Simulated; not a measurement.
Molecular dynamics, with input and output: BH3F (part 1 of 3)

- system: BH3F, multiplicity 2
- method: UKS CAM-B3LYP-D4/def2-SVP

It belongs to a series of runs on one base structure; here: dynamics from the highest image of the converged band. Figures and captions count atoms from 1; the log counts them from 0 in places.

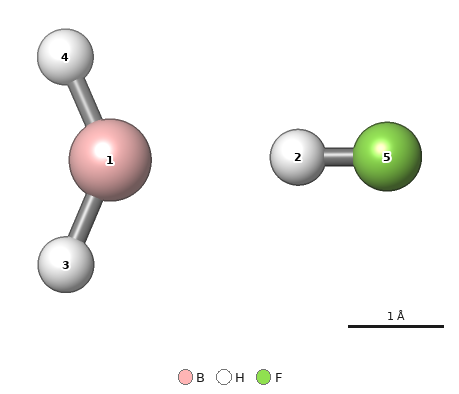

The input geometry (ball-and-stick view, seen on its broad side; atoms are numbered from 1 in the order of the input). Bond lengths as drawn: B–H 1.20 Å and F–H 0.94 Å.

Input
```yaml
crystal:
  periodic: [false, false, false]
  atoms:
    - { symbol: B, position_ang: [-0.00079, -0.000947, -0.214134] }
    - { symbol: H, position_ang: [-0.001539, -0.013586, 1.778243] }
    - { symbol: H, position_ang: [1.100406, 0.005395, -0.685171] }
    - { symbol: H, position_ang: [-1.100484, 0.003961, -0.688702] }
    - { symbol: F, position_ang: [0.002407, 0.005177, 2.719764] }
magnetization:
  spin_polarized: true
  initial_magnetization: 1
basis:
  gaussian: { orbitals: def2-SVP }
hamiltonian:
  xc: cam_b3lyp
  dispersion: d4
md:
  timestep: 0.5
  n_steps: 200
  ensemble: nve
  temperature: 300.0
  initial_velocities: maxwell_boltzmann
  seed: 10320
```

Hardware: 2 threads of Arm Neoverse V1, 24 GiB of memory available, shared host.

Launch command:
```bash
dft run input.yaml --threads 2 --pin off --max-ram 3072MiB --backend cpu --events-out ev --progress --plain --runs-dir out
```

What the program printed
```
Engine: dft, aarch64-unknown-linux-gnu
Functional definition: CAM-B3LYP
  parameter alpha = 0.19
  parameter beta = 0.46
  parameter omega = 0.33/bohr
  parameter ac = 0.81
  exchange = (1 - alpha - beta)*b88_x + beta*b88_x_sr(omega) + alpha*exact_x + beta*exact_x_lr(omega)
  correlation = (1 - ac)*vwn5_c + ac*lyp_c
466 factors; integrals over basis functions are off by at most 4.2e-4 eV
139 factors; integrals over basis functions are off by at most 5.5e-6 eV
mean field evaluation 1: about -3433.1184 eV, gradient 2.1e1 eV
mean field evaluation 2: about -3432.9468 eV, gradient 2.5e1 eV
mean field evaluation 4: about -3434.6585 eV, gradient 2.3e-1 eV
mean field evaluation 8: about -3434.6669 eV, gradient 5.1e-3 eV
mean field evaluation 16: about -3434.6669 eV, gradient 2.4e-5 eV
mean field -3434.66687280 eV, -126.2216794747 hartree, gradient 2.4e-5 eV, S^2 0.751707; 2 other end points of the search recorded, 0 dependent functions left out
the calculation of the forces begins
reference -3434.66695394 eV, -126.2216824566 hartree; 9, 8 occupied and 34, 35 virtual orbitals, 466 factors
md step     0: t =     0.00 fs  T =   300.0 K  F+E_penalty+E_count = -3434.69045439 eV  E_kin = 0.116334 eV  conserved = -3434.57412039 eV  (39 SCF iters)
these checks for a lower state are left out or cut short: starts, cluster_reference, orbital_swaps, neighbouring_geometries, increment
466 factors; integrals over basis functions are off by at most 4.2e-4 eV
139 factors; integrals over basis functions are off by at most 5.5e-6 eV
mean field -3434.65886185 eV, -126.2213850774 hartree, gradient 2.3e-5 eV, S^2 0.751807; 0 other end points of the search recorded, 0 dependent functions left out
the calculation of the forces begins
reference -3434.65894293 eV, -126.2213880574 hartree; 9, 8 occupied and 34, 35 virtual orbitals, 466 factors
md step     1: t =     0.50 fs  T =   280.3 K  F+E_penalty+E_count = -3434.68246422 eV  E_kin = 0.108694 eV  conserved = -3434.57377039 eV  (33 SCF iters)
[... from here on the SCF iterations and repeated set-up lines of each step are left out, up to the last step ...]
md step     2: t =     1.00 fs  T =   230.7 K  F+E_penalty+E_count = -3434.66269917 eV  E_kin = 0.089461 eV  conserved = -3434.57323776 eV  (33 SCF iters)
md step     3: t =     1.50 fs  T =   171.1 K  F+E_penalty+E_count = -3434.63909800 eV  E_kin = 0.066361 eV  conserved = -3434.57273735 eV  (33 SCF iters)
md step     4: t =     2.00 fs  T =   121.3 K  F+E_penalty+E_count = -3434.61941917 eV  E_kin = 0.047037 eV  conserved = -3434.57238203 eV  (34 SCF iters)
md step     5: t =     2.50 fs  T =    95.6 K  F+E_penalty+E_count = -3434.60929634 eV  E_kin = 0.037080 eV  conserved = -3434.57221678 eV  (29 SCF iters)
md step     6: t =     3.00 fs  T =   100.9 K  F+E_penalty+E_count = -3434.61137254 eV  E_kin = 0.039114 eV  conserved = -3434.57225883 eV  (30 SCF iters)
md step     7: t =     3.50 fs  T =   135.2 K  F+E_penalty+E_count = -3434.62496006 eV  E_kin = 0.052446 eV  conserved = -3434.57251412 eV  (30 SCF iters)
md step     8: t =     4.00 fs  T =   188.3 K  F+E_penalty+E_count = -3434.64598746 eV  E_kin = 0.073023 eV  conserved = -3434.57296477 eV  (36 SCF iters)
md step     9: t =     4.50 fs  T =   242.1 K  F+E_penalty+E_count = -3434.66742263 eV  E_kin = 0.093893 eV  conserved = -3434.57353006 eV  (33 SCF iters)
md step    10: t =     5.00 fs  T =   275.2 K  F+E_penalty+E_count = -3434.68073194 eV  E_kin = 0.106712 eV  conserved = -3434.57402031 eV  (33 SCF iters)
md step    11: t =     5.50 fs  T =   270.3 K  F+E_penalty+E_count = -3434.67895904 eV  E_kin = 0.104813 eV  conserved = -3434.57414601 eV  (34 SCF iters)
md step    12: t =     6.00 fs  T =   225.4 K  F+E_penalty+E_count = -3434.66106819 eV  E_kin = 0.087388 eV  conserved = -3434.57367990 eV  (34 SCF iters)
md step    13: t =     6.50 fs  T =   160.4 K  F+E_penalty+E_count = -3434.63495933 eV  E_kin = 0.062199 eV  conserved = -3434.57276074 eV  (34 SCF iters)
md step    14: t =     7.00 fs  T =   110.6 K  F+E_penalty+E_count = -3434.61488873 eV  E_kin = 0.042886 eV  conserved = -3434.57200235 eV  (34 SCF iters)
md step    15: t =     7.50 fs  T =   103.8 K  F+E_penalty+E_count = -3434.61228232 eV  E_kin = 0.040264 eV  conserved = -3434.57201845 eV  (29 SCF iters)
md step    16: t =     8.00 fs  T =   139.7 K  F+E_penalty+E_count = -3434.62694307 eV  E_kin = 0.054181 eV  conserved = -3434.57276200 eV  (33 SCF iters)
md step    17: t =     8.50 fs  T =   191.1 K  F+E_penalty+E_count = -3434.64769605 eV  E_kin = 0.074104 eV  conserved = -3434.57359249 eV  (36 SCF iters)
md step    18: t =     9.00 fs  T =   225.9 K  F+E_penalty+E_count = -3434.66157460 eV  E_kin = 0.087609 eV  conserved = -3434.57396566 eV  (34 SCF iters)
md step    19: t =     9.50 fs  T =   227.6 K  F+E_penalty+E_count = -3434.66206233 eV  E_kin = 0.088248 eV  conserved = -3434.57381457 eV  (34 SCF iters)
md step    20: t =    10.00 fs  T =   199.2 K  F+E_penalty+E_count = -3434.65062330 eV  E_kin = 0.077245 eV  conserved = -3434.57337853 eV  (35 SCF iters)
md step    21: t =    10.50 fs  T =   156.1 K  F+E_penalty+E_count = -3434.63345279 eV  E_kin = 0.060539 eV  conserved = -3434.57291366 eV  (35 SCF iters)
md step    22: t =    11.00 fs  T =   116.1 K  F+E_penalty+E_count = -3434.61758872 eV  E_kin = 0.045022 eV  conserved = -3434.57256690 eV  (37 SCF iters)
md step    23: t =    11.50 fs  T =    93.0 K  F+E_penalty+E_count = -3434.60846894 eV  E_kin = 0.036080 eV  conserved = -3434.57238940 eV  (39 SCF iters)
md step    24: t =    12.00 fs  T =    94.2 K  F+E_penalty+E_count = -3434.60893501 eV  E_kin = 0.036545 eV  conserved = -3434.57239016 eV  (29 SCF iters)
md step    25: t =    12.50 fs  T =   119.7 K  F+E_penalty+E_count = -3434.61897283 eV  E_kin = 0.046401 eV  conserved = -3434.57257157 eV  (29 SCF iters)
md step    26: t =    13.00 fs  T =   161.8 K  F+E_penalty+E_count = -3434.63567937 eV  E_kin = 0.062750 eV  conserved = -3434.57292896 eV  (35 SCF iters)
md step    27: t =    13.50 fs  T =   206.4 K  F+E_penalty+E_count = -3434.65346460 eV  E_kin = 0.080052 eV  conserved = -3434.57341283 eV  (35 SCF iters)
md step    28: t =    14.00 fs  T =   235.1 K  F+E_penalty+E_count = -3434.66503539 eV  E_kin = 0.091164 eV  conserved = -3434.57387119 eV  (34 SCF iters)
md step    29: t =    14.50 fs  T =   231.8 K  F+E_penalty+E_count = -3434.66393656 eV  E_kin = 0.089905 eV  conserved = -3434.57403143 eV  (34 SCF iters)
md step    30: t =    15.00 fs  T =   193.6 K  F+E_penalty+E_count = -3434.64869404 eV  E_kin = 0.075060 eV  conserved = -3434.57363356 eV  (33 SCF iters)
md step    31: t =    15.50 fs  T =   138.2 K  F+E_penalty+E_count = -3434.62634174 eV  E_kin = 0.053596 eV  conserved = -3434.57274611 eV  (34 SCF iters)
md step    32: t =    16.00 fs  T =   100.2 K  F+E_penalty+E_count = -3434.61080380 eV  E_kin = 0.038846 eV  conserved = -3434.57195788 eV  (35 SCF iters)
md step    33: t =    16.50 fs  T =   108.3 K  F+E_penalty+E_count = -3434.61396093 eV  E_kin = 0.042001 eV  conserved = -3434.57196001 eV  (29 SCF iters)
md step    34: t =    17.00 fs  T =   162.3 K  F+E_penalty+E_count = -3434.63573590 eV  E_kin = 0.062947 eV  conserved = -3434.57278894 eV  (35 SCF iters)
md step    35: t =    17.50 fs  T =   231.7 K  F+E_penalty+E_count = -3434.66360426 eV  E_kin = 0.089836 eV  conserved = -3434.57376819 eV  (34 SCF iters)
md step    36: t =    18.00 fs  T =   278.7 K  F+E_penalty+E_count = -3434.68230519 eV  E_kin = 0.108063 eV  conserved = -3434.57424264 eV  (35 SCF iters)
md step    37: t =    18.50 fs  T =   282.7 K  F+E_penalty+E_count = -3434.68369469 eV  E_kin = 0.109614 eV  conserved = -3434.57408104 eV  (33 SCF iters)
md step    38: t =    19.00 fs  T =   246.9 K  F+E_penalty+E_count = -3434.66928627 eV  E_kin = 0.095748 eV  conserved = -3434.57353786 eV  (33 SCF iters)
md step    39: t =    19.50 fs  T =   190.6 K  F+E_penalty+E_count = -3434.64684245 eV  E_kin = 0.073918 eV  conserved = -3434.57292408 eV  (34 SCF iters)
md step    40: t =    20.00 fs  T =   137.3 K  F+E_penalty+E_count = -3434.62567186 eV  E_kin = 0.053230 eV  conserved = -3434.57244205 eV  (35 SCF iters)
md step    41: t =    20.50 fs  T =   106.1 K  F+E_penalty+E_count = -3434.61331200 eV  E_kin = 0.041129 eV  conserved = -3434.57218275 eV  (29 SCF iters)
md step    42: t =    21.00 fs  T =   107.6 K  F+E_penalty+E_count = -3434.61388675 eV  E_kin = 0.041711 eV  conserved = -3434.57217530 eV  (28 SCF iters)
md step    43: t =    21.50 fs  T =   142.1 K  F+E_penalty+E_count = -3434.62751378 eV  E_kin = 0.055092 eV  conserved = -3434.57242226 eV  (29 SCF iters)
md step    44: t =    22.00 fs  T =   199.5 K  F+E_penalty+E_count = -3434.65026370 eV  E_kin = 0.077364 eV  conserved = -3434.57289982 eV  (35 SCF iters)
md step    45: t =    22.50 fs  T =   260.8 K  F+E_penalty+E_count = -3434.67466986 eV  E_kin = 0.101148 eV  conserved = -3434.57352213 eV  (34 SCF iters)
md step    46: t =    23.00 fs  T =   302.3 K  F+E_penalty+E_count = -3434.69129732 eV  E_kin = 0.117208 eV  conserved = -3434.57408883 eV  (34 SCF iters)
md step    47: t =    23.50 fs  T =   303.7 K  F+E_penalty+E_count = -3434.69204341 eV  E_kin = 0.117762 eV  conserved = -3434.57428187 eV  (39 SCF iters)
md step    48: t =    24.00 fs  T =   260.8 K  F+E_penalty+E_count = -3434.67496473 eV  E_kin = 0.101138 eV  conserved = -3434.57382706 eV  (34 SCF iters)
md step    49: t =    24.50 fs  T =   193.8 K  F+E_penalty+E_count = -3434.64798184 eV  E_kin = 0.075147 eV  conserved = -3434.57283511 eV  (35 SCF iters)
md step    50: t =    25.00 fs  T =   140.9 K  F+E_penalty+E_count = -3434.62660884 eV  E_kin = 0.054641 eV  conserved = -3434.57196804 eV  (31 SCF iters)
md step    51: t =    25.50 fs  T =   134.1 K  F+E_penalty+E_count = -3434.62395850 eV  E_kin = 0.052016 eV  conserved = -3434.57194216 eV  (30 SCF iters)
md step    52: t =    26.00 fs  T =   174.6 K  F+E_penalty+E_count = -3434.64045578 eV  E_kin = 0.067708 eV  conserved = -3434.57274778 eV  (33 SCF iters)
md step    53: t =    26.50 fs  T =   232.8 K  F+E_penalty+E_count = -3434.66395706 eV  E_kin = 0.090283 eV  conserved = -3434.57367385 eV  (33 SCF iters)
md step    54: t =    27.00 fs  T =   273.0 K  F+E_penalty+E_count = -3434.67995188 eV  E_kin = 0.105858 eV  conserved = -3434.57409438 eV  (35 SCF iters)
md step    55: t =    27.50 fs  T =   276.3 K  F+E_penalty+E_count = -3434.68105073 eV  E_kin = 0.107126 eV  conserved = -3434.57392513 eV  (34 SCF iters)
md step    56: t =    28.00 fs  T =   246.1 K  F+E_penalty+E_count = -3434.66886316 eV  E_kin = 0.095429 eV  conserved = -3434.57343441 eV  (33 SCF iters)
md step    57: t =    28.50 fs  T =   199.7 K  F+E_penalty+E_count = -3434.65035891 eV  E_kin = 0.077447 eV  conserved = -3434.57291212 eV  (34 SCF iters)
md step    58: t =    29.00 fs  T =   157.1 K  F+E_penalty+E_count = -3434.63344824 eV  E_kin = 0.060921 eV  conserved = -3434.57252717 eV  (36 SCF iters)
md step    59: t =    29.50 fs  T =   133.6 K  F+E_penalty+E_count = -3434.62415930 eV  E_kin = 0.051816 eV  conserved = -3434.57234314 eV  (29 SCF iters)
md step    60: t =    30.00 fs  T =   136.8 K  F+E_penalty+E_count = -3434.62542139 eV  E_kin = 0.053046 eV  conserved = -3434.57237567 eV  (29 SCF iters)
md step    61: t =    30.50 fs  T =   165.2 K  F+E_penalty+E_count = -3434.63670096 eV  E_kin = 0.064075 eV  conserved = -3434.57262626 eV  (30 SCF iters)
md step    62: t =    31.00 fs  T =   208.7 K  F+E_penalty+E_count = -3434.65400789 eV  E_kin = 0.080934 eV  conserved = -3434.57307351 eV  (33 SCF iters)
md step    63: t =    31.50 fs  T =   249.6 K  F+E_penalty+E_count = -3434.67040209 eV  E_kin = 0.096778 eV  conserved = -3434.57362446 eV  (34 SCF iters)
md step    64: t =    32.00 fs  T =   267.2 K  F+E_penalty+E_count = -3434.67768735 eV  E_kin = 0.103630 eV  conserved = -3434.57405756 eV  (34 SCF iters)
md step    65: t =    32.50 fs  T =   247.4 K  F+E_penalty+E_count = -3434.66999173 eV  E_kin = 0.095945 eV  conserved = -3434.57404711 eV  (34 SCF iters)
md step    66: t =    33.00 fs  T =   193.9 K  F+E_penalty+E_count = -3434.64857655 eV  E_kin = 0.075186 eV  conserved = -3434.57339072 eV  (34 SCF iters)
md step    67: t =    33.50 fs  T =   133.9 K  F+E_penalty+E_count = -3434.62431261 eV  E_kin = 0.051939 eV  conserved = -3434.57237360 eV  (34 SCF iters)
md step    68: t =    34.00 fs  T =   105.9 K  F+E_penalty+E_count = -3434.61285420 eV  E_kin = 0.041076 eV  conserved = -3434.57177821 eV  (29 SCF iters)
md step    69: t =    34.50 fs  T =   131.3 K  F+E_penalty+E_count = -3434.62308899 eV  E_kin = 0.050917 eV  conserved = -3434.57217197 eV  (30 SCF iters)
md step    70: t =    35.00 fs  T =   195.6 K  F+E_penalty+E_count = -3434.64909396 eV  E_kin = 0.075859 eV  conserved = -3434.57323518 eV  (35 SCF iters)
md step    71: t =    35.50 fs  T =   259.3 K  F+E_penalty+E_count = -3434.67469331 eV  E_kin = 0.100565 eV  conserved = -3434.57412856 eV  (39 SCF iters)
md step    72: t =    36.00 fs  T =   287.1 K  F+E_penalty+E_count = -3434.68566196 eV  E_kin = 0.111319 eV  conserved = -3434.57434294 eV  (34 SCF iters)
md step    73: t =    36.50 fs  T =   267.6 K  F+E_penalty+E_count = -3434.67770687 eV  E_kin = 0.103757 eV  conserved = -3434.57394984 eV  (34 SCF iters)
md step    74: t =    37.00 fs  T =   213.4 K  F+E_penalty+E_count = -3434.65602951 eV  E_kin = 0.082741 eV  conserved = -3434.57328868 eV  (36 SCF iters)
md step    75: t =    37.50 fs  T =   149.0 K  F+E_penalty+E_count = -3434.63045544 eV  E_kin = 0.057795 eV  conserved = -3434.57266043 eV  (34 SCF iters)
md step    76: t =    38.00 fs  T =    99.2 K  F+E_penalty+E_count = -3434.61070563 eV  E_kin = 0.038470 eV  conserved = -3434.57223602 eV  (32 SCF iters)
md step    77: t =    38.50 fs  T =    81.0 K  F+E_penalty+E_count = -3434.60348802 eV  E_kin = 0.031399 eV  conserved = -3434.57208910 eV  (29 SCF iters)
md step    78: t =    39.00 fs  T =   100.3 K  F+E_penalty+E_count = -3434.61114020 eV  E_kin = 0.038897 eV  conserved = -3434.57224307 eV  (29 SCF iters)
md step    79: t =    39.50 fs  T =   150.9 K  F+E_penalty+E_count = -3434.63119753 eV  E_kin = 0.058512 eV  conserved = -3434.57268529 eV  (35 SCF iters)
md step    80: t =    40.00 fs  T =   214.9 K  F+E_penalty+E_count = -3434.65669031 eV  E_kin = 0.083351 eV  conserved = -3434.57333927 eV  (35 SCF iters)
md step    81: t =    40.50 fs  T =   267.1 K  F+E_penalty+E_count = -3434.67756828 eV  E_kin = 0.103559 eV  conserved = -3434.57400937 eV  (34 SCF iters)
md step    82: t =    41.00 fs  T =   282.7 K  F+E_penalty+E_count = -3434.68398123 eV  E_kin = 0.109623 eV  conserved = -3434.57435814 eV  (34 SCF iters)
md step    83: t =    41.50 fs  T =   251.3 K  F+E_penalty+E_count = -3434.67150156 eV  E_kin = 0.097462 eV  conserved = -3434.57403995 eV  (34 SCF iters)
md step    84: t =    42.00 fs  T =   188.0 K  F+E_penalty+E_count = -3434.64597935 eV  E_kin = 0.072920 eV  conserved = -3434.57305897 eV  (34 SCF iters)
md step    85: t =    42.50 fs  T =   130.9 K  F+E_penalty+E_count = -3434.62280549 eV  E_kin = 0.050759 eV  conserved = -3434.57204633 eV  (34 SCF iters)
md step    86: t =    43.00 fs  T =   117.1 K  F+E_penalty+E_count = -3434.61724992 eV  E_kin = 0.045400 eV  conserved = -3434.57185029 eV  (29 SCF iters)
md step    87: t =    43.50 fs  T =   153.8 K  F+E_penalty+E_count = -3434.63225840 eV  E_kin = 0.059634 eV  conserved = -3434.57262416 eV  (35 SCF iters)
md step    88: t =    44.00 fs  T =   213.1 K  F+E_penalty+E_count = -3434.65627870 eV  E_kin = 0.082626 eV  conserved = -3434.57365234 eV  (33 SCF iters)
md step    89: t =    44.50 fs  T =   256.0 K  F+E_penalty+E_count = -3434.67345322 eV  E_kin = 0.099274 eV  conserved = -3434.57417885 eV  (33 SCF iters)
md step    90: t =    45.00 fs  T =   260.1 K  F+E_penalty+E_count = -3434.67490597 eV  E_kin = 0.100873 eV  conserved = -3434.57403285 eV  (31 SCF iters)
md step    91: t =    45.50 fs  T =   228.1 K  F+E_penalty+E_count = -3434.66192977 eV  E_kin = 0.088439 eV  conserved = -3434.57349045 eV  (32 SCF iters)
md step    92: t =    46.00 fs  T =   179.0 K  F+E_penalty+E_count = -3434.64231147 eV  E_kin = 0.069420 eV  conserved = -3434.57289196 eV  (33 SCF iters)
md step    93: t =    46.50 fs  T =   136.0 K  F+E_penalty+E_count = -3434.62517565 eV  E_kin = 0.052724 eV  conserved = -3434.57245208 eV  (34 SCF iters)
md step    94: t =    47.00 fs  T =   116.5 K  F+E_penalty+E_count = -3434.61743924 eV  E_kin = 0.045178 eV  conserved = -3434.57226109 eV  (29 SCF iters)
md step    95: t =    47.50 fs  T =   128.5 K  F+E_penalty+E_count = -3434.62215506 eV  E_kin = 0.049812 eV  conserved = -3434.57234329 eV  (39 SCF iters)
md step    96: t =    48.00 fs  T =   168.4 K  F+E_penalty+E_count = -3434.63800576 eV  E_kin = 0.065314 eV  conserved = -3434.57269190 eV  (30 SCF iters)
md step    97: t =    48.50 fs  T =   222.3 K  F+E_penalty+E_count = -3434.65945919 eV  E_kin = 0.086203 eV  conserved = -3434.57325579 eV  (35 SCF iters)
md step    98: t =    49.00 fs  T =   267.9 K  F+E_penalty+E_count = -3434.67777846 eV  E_kin = 0.103895 eV  conserved = -3434.57388392 eV  (33 SCF iters)
md step    99: t =    49.50 fs  T =   282.0 K  F+E_penalty+E_count = -3434.68364589 eV  E_kin = 0.109370 eV  conserved = -3434.57427638 eV  (34 SCF iters)
md step   100: t =    50.00 fs  T =   252.3 K  F+E_penalty+E_count = -3434.67190675 eV  E_kin = 0.097842 eV  conserved = -3434.57406438 eV  (34 SCF iters)
md step   101: t =    50.50 fs  T =   190.2 K  F+E_penalty+E_count = -3434.64688109 eV  E_kin = 0.073741 eV  conserved = -3434.57313979 eV  (34 SCF iters)
md step   102: t =    51.00 fs  T =   132.1 K  F+E_penalty+E_count = -3434.62327726 eV  E_kin = 0.051245 eV  conserved = -3434.57203243 eV  (34 SCF iters)
md step   103: t =    51.50 fs  T =   119.0 K  F+E_penalty+E_count = -3434.61783820 eV  E_kin = 0.046164 eV  conserved = -3434.57167451 eV  (28 SCF iters)
md step   104: t =    52.00 fs  T =   163.5 K  F+E_penalty+E_count = -3434.63583882 eV  E_kin = 0.063406 eV  conserved = -3434.57243267 eV  (34 SCF iters)
md step   105: t =    52.50 fs  T =   238.0 K  F+E_penalty+E_count = -3434.66593896 eV  E_kin = 0.092290 eV  conserved = -3434.57364854 eV  (34 SCF iters)
```

Run time: the CAM-B3LYP-D4/def2-SVP dynamics run behind this (5 atoms in its input) took 2.2 min on 2 threads of Arm Neoverse V1. The machine was shared, so the time is rough. The program was a development build.
